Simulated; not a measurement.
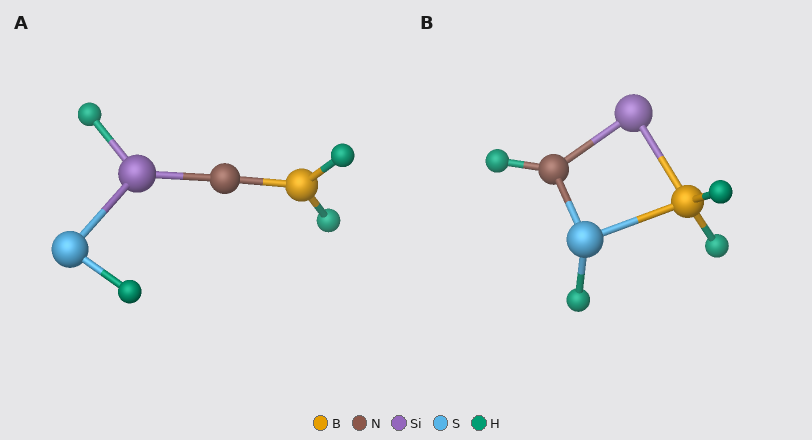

2 stationary structures of one formula. Geometries: PBE0-D4/def2-TZVP. Electronic energies: RHF-CCSD(T) (frozen core)/def2-TZVPP, without zero-point energy. No frequency run is at hand to confirm each as a minimum. Each is one conformer, not always the lowest.

Question: Which structure is the most stable?

Answer: A is lowest (Cs); B lies 237.7 kJ/mol above it (C1).

Give E(B) − E(A) in kJ/mol at these levels too: PBE0-D4/def2-TZVPP; PBE-D4/def2-TZVPP; r2SCAN-D4/def2-TZVPP; B3LYP-D4/def2-TZVPP; RHF-CCSD(T) (frozen core)/def2-TZVPP; ωB97M-V/def2-TZVPP; PBE0-D4/def2-TZVP.

```json
{"level": "PBE0-D4/def2-TZVPP", "E(B) − E(A) (kJ/mol)": "+219.6"}
{"level": "PBE-D4/def2-TZVPP", "E(B) − E(A) (kJ/mol)": "+216.8"}
{"level": "r2SCAN-D4/def2-TZVPP", "E(B) − E(A) (kJ/mol)": "+249.4"}
{"level": "B3LYP-D4/def2-TZVPP", "E(B) − E(A) (kJ/mol)": "+249.1"}
{"level": "RHF-CCSD(T) (frozen core)/def2-TZVPP", "E(B) − E(A) (kJ/mol)": "+237.7"}
{"level": "ωB97M-V/def2-TZVPP", "E(B) − E(A) (kJ/mol)": "+230.5"}
{"level": "PBE0-D4/def2-TZVP", "E(B) − E(A) (kJ/mol)": "+221.2"}
```

Cost: 14 timed runs behind this (inputs of 8 atoms) needed 2.4 to 61 s of wall time each (median 5.2 s), on 2 threads of Arm Neoverse V1. For example: PBE-D4/def2-TZVPP (2 runs), 2.4 s each; CCSD(T)/def2-TZVPP (2 runs), 56 to 61 s each. Each time covers all that its run computed. The hosts were shared, so the times are rough. The program was a development build.
